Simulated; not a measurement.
# Bi₂Te₂S quintuple layer, 1 layers: how its atoms lie

Bi₂Te₂S quintuple layer, 1 layers; a = 4.250 Å in the plane. The picture shows the structure after relaxing the atoms with PBE with D3(BJ) dispersion.

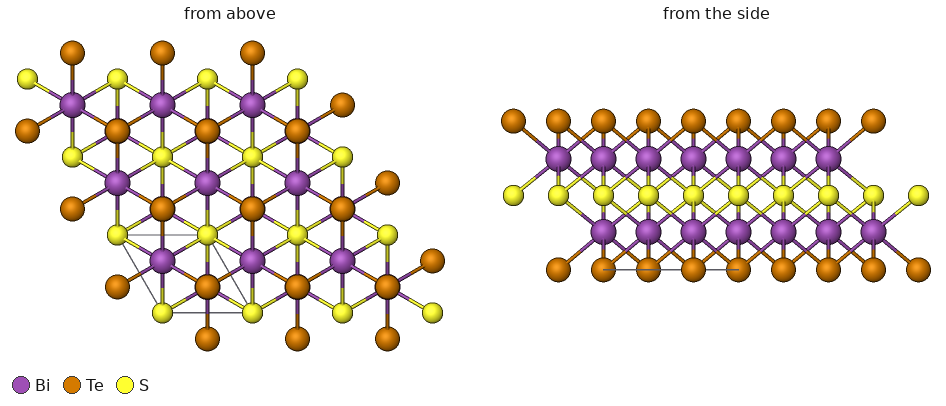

From bottom to top the planes hold Te, Bi, S, Bi, Te, and the layer measures 7.02 Å from the lowest to the highest nuclei. Each Bi has three Te and three S neighbours, 3.00–3.04 Å away, at the corners of an octahedron. Seen from above, the upper and lower neighbours of Bi show at different places, turned by about 60°, which tells the octahedron from a prism.

The run (relaxation of atoms, PBE-D3(BJ), Bi2Te2S, 5 atoms, k-mesh 12×12×1, cutoff 420 eV) took 20 s on 4 threads of Intel Xeon 6975P-C (Granite Rapids), shared host.
